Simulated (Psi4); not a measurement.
# Geometry relaxation of HSe (part 1 of 4)

- system: HSe, multiplicity 2, SMILES [SeH]
- method: MOHLYP/6-311G, UKS (Psi4 1.11)

A bond length was changed on purpose from its optimised value.

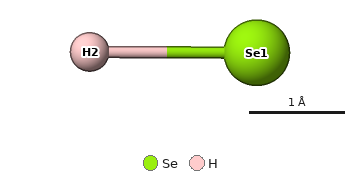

The input geometry (ball-and-stick view, seen on its broad side; atoms are numbered from 1 in the order of the input).

Input (job.py):
```python
import psi4

psi4.set_memory(1600000000)
psi4.set_num_threads(1)
psi4.set_output_file('hse.out', False)

with open('hse.xyz') as f:
    atoms = ''.join(f.readlines()[2:])
molecule = psi4.geometry('0 2\n' + atoms + 'no_reorient\nno_com')

psi4.set_options({
    'basis': '6-311G',
    'reference': 'uks',
    'geom_maxiter': 40,
    'g_convergence': 'qchem',
})

e, wfn = psi4.optimize('MOHLYP', return_wfn=True)
print(f'total energy {e:.8f} hartree = {e * 27.211386:.5f} eV')
print(molecule.to_string(dtype='xyz', units='Angstrom'))
```

File hse.xyz:
```
2
HSe
Se    -0.874548     0.315968    -0.442244
H      0.624700    -0.225700     0.315900
```

Launched with:
```bash
python job.py
```

The program's output:
```
Psi4 1.11 release

gradient() will perform analytic gradient computation.

   => Loading Basis Set <=

    Name: 6-311G
    Role: ORBITAL
    Keyword: BASIS

         ---------------------------------------------------------
                                   SCF
                              UKS Reference
                        1 Threads,   1525 MiB Core
         ---------------------------------------------------------

  ==> Geometry <==

    Molecular point group: c1
    Full point group: C_inf_v

    Geometry (in Angstrom), charge = 0, multiplicity = 2:

       Center              X                  Y                   Z               Mass
    ------------   -----------------  -----------------  -----------------  -----------------
         SE          -0.874548000000     0.315968000000    -0.442244000000    79.916521800000
         H            0.624700000000    -0.225700000000     0.315900000000     1.007825032230

  Running in c1 symmetry.

  Rotational constants: A = ************  B =      0.19768  C =      0.19768 [cm^-1]
  Rotational constants: A = ************  B =   5926.34425  C =   5926.34425 [MHz]
  Nuclear repulsion =   10.192626871498415

  Charge       = 0
  Multiplicity = 2
  Electrons    = 35
  Nalpha       = 18
  Nbeta        = 17

  ==> Algorithm <==

  SCF Algorithm Type is DF.
  DIIS enabled.
  MOM disabled.
  Fractional occupation disabled.
  Guess Type is SAD.
  Energy threshold   = 1.00e-08
  Density threshold  = 1.00e-08
  Integral threshold = 1.00e-12

  ==> Primary Basis <==

  Basis Set: 6-311G
    Blend: 6-311G
    Number of shells: 20
    Number of basis functions: 42
    Number of Cartesian functions: 44
    Spherical Harmonics?: true
    Max angular momentum: 2

  ==> DFT Potential <==

   => LibXC <=

    Version 7.1.2

   => Composite Functional: MOHLYP <=

    MOHLYP GGA Exchange-Correlation Functional

    Deriv               =              1
    GGA                 =           TRUE
    Meta                =          FALSE

    Exchange Hybrid     =          FALSE
    MP2 Hybrid          =          FALSE

   => Exchange Functionals <=

    1.0000   Handy & Cohen OPTX 01

   => Correlation Functionals <=

    0.5000   Vosko, Wilk & Nusair (VWN5)
    0.5000   Lee, Yang & Parr

   => LibXC Density Thresholds  <==

    XC_GGA_XC_MOHLYP:  1.00E-15

   => Molecular Quadrature <=

    Radial Scheme          =       TREUTLER
    Pruning Scheme         =           NONE
    Nuclear Scheme         =       TREUTLER

    Blocking Scheme        =         OCTREE
    BS radius alpha        =              1
    Pruning alpha          =              1
    Radial Points          =             75
    Spherical Points       =            302
    Total Points           =          42763
    Total Blocks           =            378
    Max Points             =            256
    Max Functions          =             42
    Weights Tolerance      =       1.00E-15

   => Loading Basis Set <=

    Name: (6-311G AUX)
    Role: JKFIT
    Keyword: DF_BASIS_SCF

  ==> Integral Setup <==

  DFHelper Memory: AOs need 0.004 GiB; user supplied 1.082 GiB.
  SCF_SUBTYPE=INCORE selected. In-core MEM_DF algorithm will be used.
  Using in-core AOs.

  ==> MemDFJK: Density-Fitted J/K Matrices <==

    J tasked:                   Yes
    K tasked:                    No
    wK tasked:                   No
    Memory [MiB]:              1107
    Algorithm:                 Core
    Schwarz Cutoff:           1E-12
    Mask sparsity (%):       0.0000
    Fitting Condition:        1E-10

   => Auxiliary Basis Set <=

  Basis Set: (6-311G AUX)
    Blend: CC-PVTZ-JKFIT
    Number of shells: 61
    Number of basis functions: 237
    Number of Cartesian functions: 304
    Spherical Harmonics?: true
    Max angular momentum: 4

  Cached 100.0% of DFT collocation blocks in 0.036 [GiB].

  Minimum eigenvalue in the overlap matrix is 1.1900413188E-02.
  Reciprocal condition number of the overlap matrix is 3.2206651404E-03.
    Using symmetric orthogonalization.

  ==> Pre-Iterations <==

  SCF Guess: Superposition of Atomic Densities via on-the-fly atomic UHF (no occupation information).

   -------------------------
    Irrep   Nso     Nmo
   -------------------------
     A         42      42
   -------------------------
    Total      42      42
   -------------------------

  ==> Iterations <==

                           Total Energy        Delta E     RMS |[F,P]|

   @DF-UKS iter SAD: -2396.57343202804441   -2.39657e+03   0.00000e+00
   @DF-UKS iter   1: -2398.16233367080667   -1.58890e+00   6.94999e-02 ADIIS/DIIS
   @DF-UKS iter   2: -2397.47266864117273    6.89665e-01   8.99082e-02 ADIIS/DIIS
   @DF-UKS iter   3: -2399.12554482957557   -1.65288e+00   9.56786e-03 ADIIS/DIIS
   @DF-UKS iter   4: -2399.12839223285710   -2.84740e-03   2.85148e-03 ADIIS/DIIS
   @DF-UKS iter   5: -2399.14317484277535   -1.47826e-02   3.22656e-04 ADIIS/DIIS
   @DF-UKS iter   6: -2399.14331340493345   -1.38562e-04   4.09380e-05 DIIS
   @DF-UKS iter   7: -2399.14331545264668   -2.04771e-06   1.28267e-05 DIIS
   @DF-UKS iter   8: -2399.14331567658519   -2.23939e-07   1.85204e-06 DIIS
   @DF-UKS iter   9: -2399.14331569801061   -2.14254e-08   3.35875e-07 DIIS
   @DF-UKS iter  10: -2399.14331569869364   -6.83031e-10   5.62152e-08 DIIS
   @DF-UKS iter  11: -2399.14331569870228   -8.64020e-12   1.30893e-08 DIIS
   @DF-UKS iter  12: -2399.14331569870228    0.00000e+00   2.79673e-09 DIIS
  Energy and wave function converged.

  ==> Post-Iterations <==

   Electrons on quadrature grid:
      Nalpha   =   17.9999999946 ; deviation = -5.357e-09
      Nbeta    =   16.9999999612 ; deviation = -3.885e-08
      Ntotal   =   34.9999999558 ; deviation = -4.420e-08

   @Spin Contamination Metric:   2.920295678E-03
   @S^2 Expected:                7.500000000E-01
   @S^2 Observed:                7.529202957E-01
   @S   Expected:                5.000000000E-01
   @S   Observed:                5.000000000E-01

    Orbital Energies [Eh]
    ---------------------

    Alpha Occupied:

       1A   -451.526214     2A    -57.345956     3A    -51.497918
       4A    -51.496567     5A    -51.491137     6A     -7.532116
       7A     -5.529826     8A     -5.527415     9A     -5.510415
      10A     -1.973350    11A     -1.973054    12A     -1.960449
      13A     -1.958247    14A     -1.954788    15A     -0.620801
      16A     -0.329693    17A     -0.256993    18A     -0.215910

    Alpha Virtual:

      19A     -0.082774    20A      0.203346    21A      0.228349
      22A      0.230867    23A      0.249368    24A      0.322479
      25A      1.589590    26A      1.627072    27A      1.641876
      28A      2.023349    29A      2.236456    30A      2.253983
      31A      2.254191    32A      2.264746    33A      2.454971
      34A      6.423460    35A      6.610749    36A      6.642061
      37A      6.674136    38A     51.068095    39A    259.807803
      40A    259.813247    41A    259.855941    42A    959.145049

    Beta Occupied:

       1A   -451.524383     2A    -57.345020     3A    -51.495449
       4A    -51.494588     5A    -51.490102     6A     -7.530525
       7A     -5.526303     8A     -5.525995     9A     -5.509402
      10A     -1.969085    11A     -1.968871    12A     -1.957175
      13A     -1.956501    14A     -1.952751    15A     -0.587584
      16A     -0.320971    17A     -0.200561

    Beta Virtual:

      18A     -0.195320    19A     -0.075662    20A      0.201798
      21A      0.237002    22A      0.240410    23A      0.252787
      24A      0.333386    25A      1.640368    26A      1.641748
      27A      1.657945    28A      2.026033    29A      2.266969
      30A      2.274050    31A      2.282110    32A      2.284460
      33A      2.460551    34A      6.430476    35A      6.636612
      36A      6.648403    37A      6.681856    38A     51.070879
      39A    259.813148    40A    259.814824    41A    259.857674
      42A    959.147248

    Final Occupation by Irrep:
              A
    DOCC [    17 ]
    SOCC [     1 ]
    NA   [    18 ]
    NB   [    17 ]

  @DF-UKS Final Energy: -2399.14331569870228

   => Energetics <=

    Nuclear Repulsion Energy =             10.1926268714984154
    One-Electron Energy =               -3363.3345718088198737
    Two-Electron Energy =                1038.4998166954542285
    DFT Exchange-Correlation Energy =     -84.5011874568350549
    Empirical Dispersion Energy =           0.0000000000000000
    VV10 Nonlocal Energy =                  0.0000000000000000
    Total Energy =                      -2399.1433156987022812

  UHF NO Occupations:
  HONO-2 :   16  A 1.9998735
  HONO-1 :   17  A 1.9987209
  HONO-0 :   18  A 1.0000000
  LUNO+0 :   19  A 0.0012791
  LUNO+1 :   20  A 0.0001265
  LUNO+2 :   21  A 0.0000508
  LUNO+3 :   22  A 0.0000016

Computation Completed

Properties will be evaluated at   0.000000,   0.000000,   0.000000 [a0]

Properties computed using the SCF density matrix

 Multipole Moments:

 ------------------------------------------------------------------------------------
     Multipole            Electronic (a.u.)      Nuclear  (a.u.)        Total (a.u.)
 ------------------------------------------------------------------------------------

 L = 1.  Multiply by 2.5417464519 to convert [e a0] to [Debye]
 Dipole X            :         55.1975963          -55.0097990            0.1877973
 Dipole Y            :        -19.9425001           19.8746503           -0.0678499
 Dipole Z            :         27.9124827          -27.8175169            0.0949658
 Magnitude           :                                                    0.2211107

 ------------------------------------------------------------------------------------

	total time  =          2 seconds =       0.03 minutes

         ------------------------------------------------------------
                                   SCF GRAD
         ------------------------------------------------------------

  ==> Geometry <==

    Molecular point group: c1
    Full point group: C_inf_v

    Geometry (in Angstrom), charge = 0, multiplicity = 2:

       Center              X                  Y                   Z               Mass
    ------------   -----------------  -----------------  -----------------  -----------------
         SE          -0.874548000000     0.315968000000    -0.442244000000    79.916521800000
         H            0.624700000000    -0.225700000000     0.315900000000     1.007825032230

  Nuclear repulsion =   10.192626871498415

  ==> Basis Set <==

  Basis Set: 6-311G
    Blend: 6-311G
    Number of shells: 20
    Number of basis functions: 42
    Number of Cartesian functions: 44
    Spherical Harmonics?: true
    Max angular momentum: 2

  ==> DFJKGrad: Density-Fitted SCF Gradients <==

    Gradient:                    1
    J tasked:                  Yes
    K tasked:                   No
    wK tasked:                  No
    Integrals threads:           1
    Memory [MiB]:             1144
    Schwarz Cutoff:          1E-12
    Fitting Condition:       1E-10

   => Auxiliary Basis Set <=

  Basis Set: (6-311G AUX)
    Blend: CC-PVTZ-JKFIT
    Number of shells: 61
    Number of basis functions: 237
    Number of Cartesian functions: 304
    Spherical Harmonics?: true
    Max angular momentum: 4

   => Molecular Quadrature <=

    Radial Scheme          =       TREUTLER
    Pruning Scheme         =           NONE
    Nuclear Scheme         =       TREUTLER

    Blocking Scheme        =         OCTREE
    BS radius alpha        =              1
    Pruning alpha          =              1
    Radial Points          =             75
    Spherical Points       =            302
    Total Points           =          42763
    Total Blocks           =            378
    Max Points             =            256
    Max Functions          =             42
    Weights Tolerance      =       1.00E-15

  -Total Gradient:
     Atom            X                  Y                   Z
    ------   -----------------  -----------------  -----------------
       1       -0.042206890492     0.015249059489    -0.021343300568
       2        0.042185008070    -0.015241153532     0.021332235066

	total time  =          1 seconds =       0.02 minutes

    			-----------------------------------------

    			 OPTKING 3.0: for geometry optimizations

    			        with contributions from

    			-----------------------------------------

	                            ===> Fragment 1 <==

	 Z (Atomic Numbers)          Masses                          Geom
	      34.000000            79.916522         -1.65265620  0.59709298 -0.83572004
	       1.000000             1.007825          1.18051191 -0.42651119  0.59696448

	 - Coordinate -           - BOHR/RAD -       - ANG/DEG -
	 R(1,2)           =         3.335745           1.765200

	        --- Internal Coordinate Step in ANG or DEG, aJ/ANG or AJ/DEG ---
	-------------------------------------------------------------------------------
	           Coordinate      Previous         Force          Change          New
	           ----------      --------        ------          ------        ------
	               R(1,2)       1.76520       -0.40931       -0.23377       1.53143
	-------------------------------------------------------------------------------

	                                 ==> Convergence Check <==

	Measures of convergence in internal coordinates in au.

	Criteria marked as inactive (o), active & met (*), and active & unmet ( ).

	----------------------------------------------------------------------------------------------~
	   Step    Total Energy     Delta E     Max Force     RMS Force      Max Disp      RMS Disp   ~
	----------------------------------------------------------------------------------------------~
	  Convergence Criteria     1.00e-06 *    3.00e-04 *             o    1.20e-03 *             o~
	----------------------------------------------------------------------------------------------~
	     1   -2399.14331570   -2.40e+03      4.97e-02      4.97e-02 o    4.42e-01      4.42e-01 o  ~
	----------------------------------------------------------------------------------------------

Next Geometry in Ang
	Fragment 1 (Ang)

	   Se  -0.7752730862   0.2801006558  -0.3920423788
	    H   0.5254250862  -0.1898326558   0.2656983788

    Structure for next step:
    Molecular point group: c1
    Full point group: C_inf_v

    Geometry (in Angstrom), charge = 0, multiplicity = 2:

    SE          -0.775273086243     0.280100655848    -0.392042378777
    H            0.525425086243    -0.189832655848     0.265698378777

gradient() will perform analytic gradient computation.

  ==> Geometry <==

    Molecular point group: c1
    Full point group: C_inf_v

    Geometry (in Angstrom), charge = 0, multiplicity = 2:

       Center              X                  Y                   Z               Mass
    ------------   -----------------  -----------------  -----------------  -----------------
         SE          -0.775273086243     0.280100655848    -0.392042378777    79.916521800000
         H            0.525425086243    -0.189832655848     0.265698378777     1.007825032230

  Running in c1 symmetry.

  Rotational constants: A = ************  B =      0.25171  C =      0.25171 [cm^-1]
  Rotational constants: A = ************  B =   7546.08996  C =   7546.08996 [MHz]
  Nuclear repulsion =   11.748517661590169

  Charge       = 0
  Multiplicity = 2
  Electrons    = 35
  Nalpha       = 18
  Nbeta        = 17

  ==> Algorithm <==

  SCF Algorithm Type is DF.
  DIIS enabled.
  MOM disabled.
  Fractional occupation disabled.
  Guess Type is READ.
  Energy threshold   = 1.00e-08
  Density threshold  = 1.00e-08
  Integral threshold = 1.00e-12

   => Molecular Quadrature <=

    Radial Scheme          =       TREUTLER
    Pruning Scheme         =           NONE
    Nuclear Scheme         =       TREUTLER

    Blocking Scheme        =         OCTREE
    BS radius alpha        =              1
    Pruning alpha          =              1
    Radial Points          =             75
    Spherical Points       =            302
    Total Points           =          42726
    Total Blocks           =            381
    Max Points             =            256
    Max Functions          =             42
    Weights Tolerance      =       1.00E-15

   => Loading Basis Set <=

    Name: 6-311G
    Role: ORBITAL
    Keyword: BASIS

  Reading orbitals from file scr/hse.default.2317505.180.npy, no projection.

  ==> Integral Setup <==

  DFHelper Memory: AOs need 0.004 GiB; user supplied 1.079 GiB.
  SCF_SUBTYPE=INCORE selected. In-core MEM_DF algorithm will be used.
  Using in-core AOs.

  ==> MemDFJK: Density-Fitted J/K Matrices <==

    J tasked:                   Yes
    K tasked:                    No
    wK tasked:                   No
    Memory [MiB]:              1105
    Algorithm:                 Core
    Schwarz Cutoff:           1E-12
    Mask sparsity (%):       0.0000
    Fitting Condition:        1E-10

   => Auxiliary Basis Set <=

  Basis Set: (6-311G AUX)
    Blend: CC-PVTZ-JKFIT
    Number of shells: 61
    Number of basis functions: 237
    Number of Cartesian functions: 304
    Spherical Harmonics?: true
    Max angular momentum: 4
```

Run time: the Psi4 run behind this (2 atoms in its input) took 13 s (wall time) on one thread of Intel Xeon Platinum 8259CL (Skylake/Cascade Lake). The host was shared, so the time is rough.
